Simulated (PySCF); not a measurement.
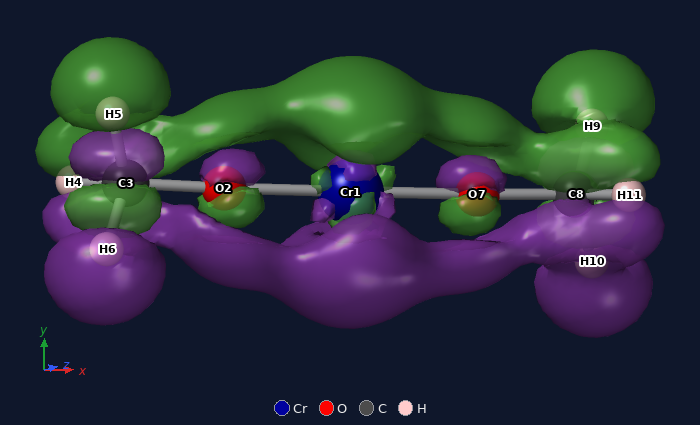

*Cr(OMe)2 (C$_{2}$H$_{6}$CrO$_{2}$, quintet). Change of the electron density in a uniform field of 0.10 V/Å, surfaces at ±0.0006 e/Å³ (purple: gain, green: loss).*

PySCF calculation, B3LYP/def2-SVPD, gas phase; geometry: GFN2-xTB. This is a single-reference result, which may miss multireference character in this system. No frequency check shows the geometry to be a minimum. The stability of the open-shell solution wasn't checked. GFN2-xTB bond lengths at metals and heavier atoms can be off by up to 0.1 Å and shapes distorted, which carries into these values. GFN2-xTB doesn't know the spin state, so this open-shell geometry is rough.

Along which Cartesian direction does the field point?

Answer. Along +y: electrons gather on the −y side, against the field.

How large is the response?

Answer. The induced dipole is 0.28 D (along the field); α along this axis, from the fields in both directions, is 55 bohr³ (8.1 Å³).

Which atoms gain and lose the most charge?

Answer. Electrons gather most on H6 and H10 alike (Hirshfeld charge changes by −0.003 e) and leave H5 and H9 alike most (+0.004 e); 0.029 electrons are displaced in all.

The PySCF run behind this (11 atoms in its input) needed 2 min of wall time on one thread of Arm Neoverse V2. The host was shared with other jobs.
